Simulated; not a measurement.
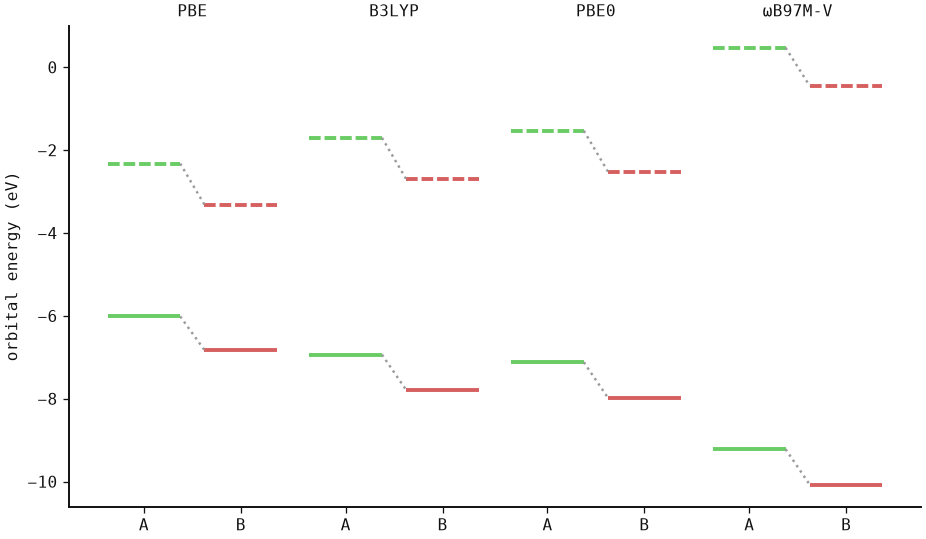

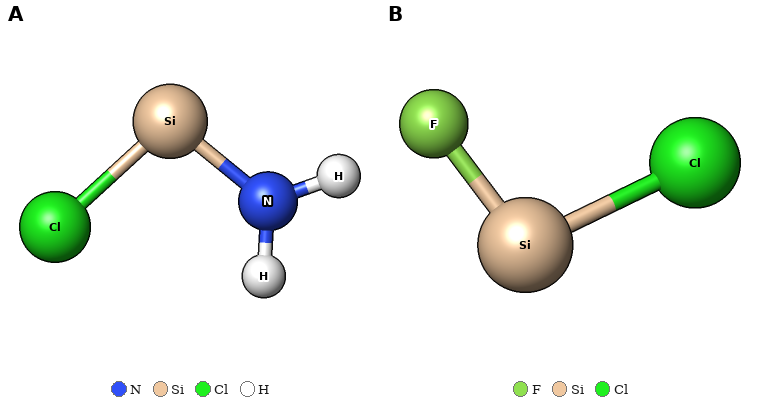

One change: A, SiNH₂Cl (SMILES N[Si]Cl), becomes B, SiClF (SMILES F[Si]Cl). NH₂ on Si is replaced by F. HOMO (solid) and LUMO (dashed) computed in def2-TZVPP at PBE0-D4/def2-TZVP geometries, both minima by their frequencies, gas phase. Empty levels above zero depend strongly on the basis.

### What does the change do to HOMO and LUMO?

PBE: the HOMO falls by 0.81 eV, the LUMO falls by 0.99 eV, and the separation goes from 3.69 to 3.51 eV. B3LYP: the HOMO falls by 0.86 eV, the LUMO falls by 1.00 eV, and the separation goes from 5.23 to 5.09 eV. PBE0: the HOMO falls by 0.86 eV, the LUMO falls by 0.99 eV, and the separation goes from 5.59 to 5.46 eV. ωB97M-V: the HOMO falls by 0.86 eV, the LUMO falls by 0.92 eV, and the separation goes from 9.69 to 9.62 eV.

### Do the functionals agree on the effect?

They agree on the direction for both levels; the HOMO shift lies between −0.86 and −0.81 eV and the LUMO shift between −1.00 and −0.92 eV, while the separations themselves differ by up to 6.1 eV between functionals.
